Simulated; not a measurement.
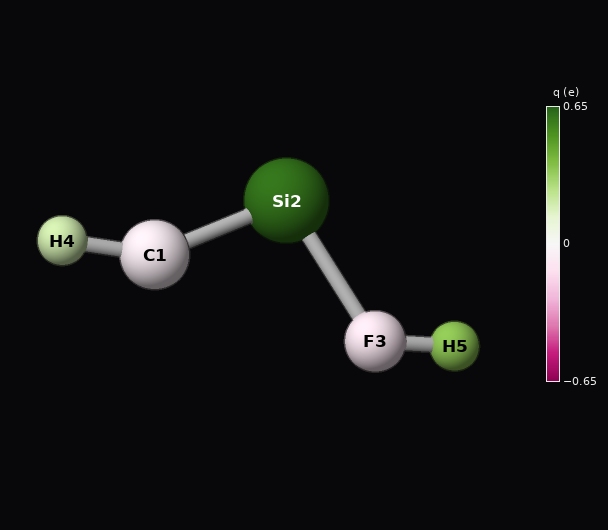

Atoms are coloured by their Mulliken charges. State: charge +1, singlet. Computed geometry: PBE-D4/def2-SVP optimisation. No frequency run is at hand to confirm it as a minimum. Level of theory: RKS PBE-D4/def2-SVP.

Give the Mulliken charges atom by atom.

```
atom  value (e)
  C1      −0.05
 Si2       0.60
  F3      −0.08
  H4       0.18
  H5       0.35
```

Mulliken values depend strongly on the basis set and can even reverse the polarity of a bond.

Time and hardware: the run behind this (5 atoms in its input) took 17 s on 2 threads of Arm Neoverse V2. The host was shared, so the time is rough. The program was a development build.
